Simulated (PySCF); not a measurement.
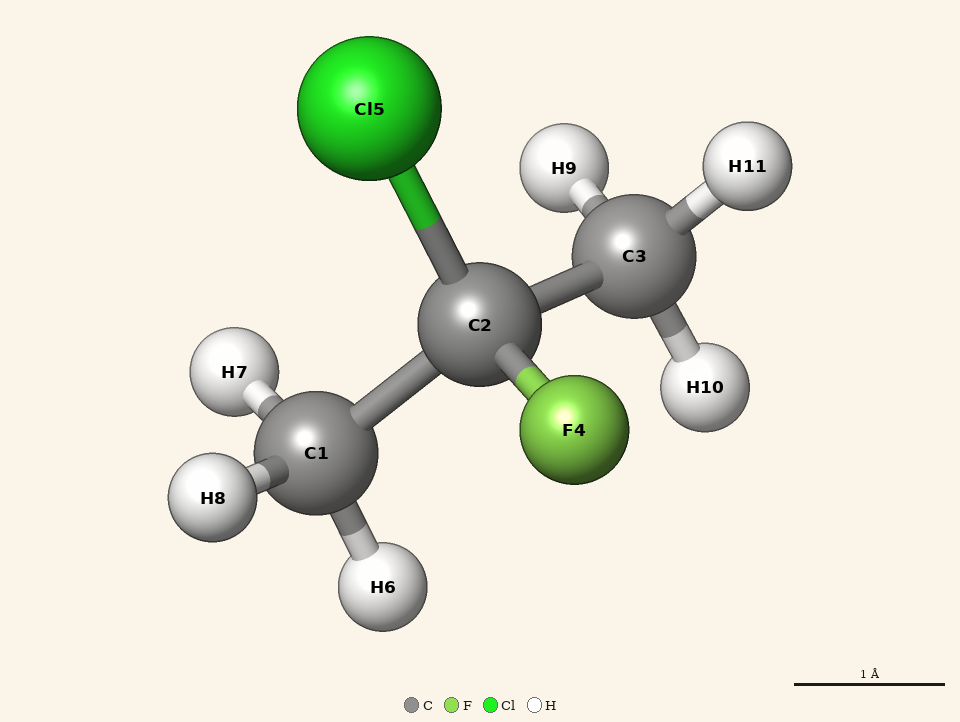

Numbered structure. Computed geometry: PBE0-D3(BJ)/def2-TZVP optimisation. No frequency run is at hand to confirm it as a minimum.

Estimate the angles C1–C2–C3, C1–C2–F4, C1–C2–Cl5, F4–C2–Cl5, C2–C1–H7, C2–C1–H6, C2–C1–H8.

```json
{"angle": "C1–C2–C3", "degrees": "114.8"}
{"angle": "C1–C2–F4", "degrees": "108.5"}
{"angle": "C1–C2–Cl5", "degrees": "109.0"}
{"angle": "F4–C2–Cl5", "degrees": "106.7"}
{"angle": "C2–C1–H7", "degrees": "110.4"}
{"angle": "C2–C1–H6", "degrees": "109.0"}
{"angle": "C2–C1–H8", "degrees": "110.0"}
```

Time and hardware: the PBE0-D3(BJ)/def2-TZVP geometry optimisation behind this (11 atoms in its input) took 57 s of wall time on one thread of AMD EPYC 9R45, with a peak memory of 0.75 GiB. The host was shared with other jobs.
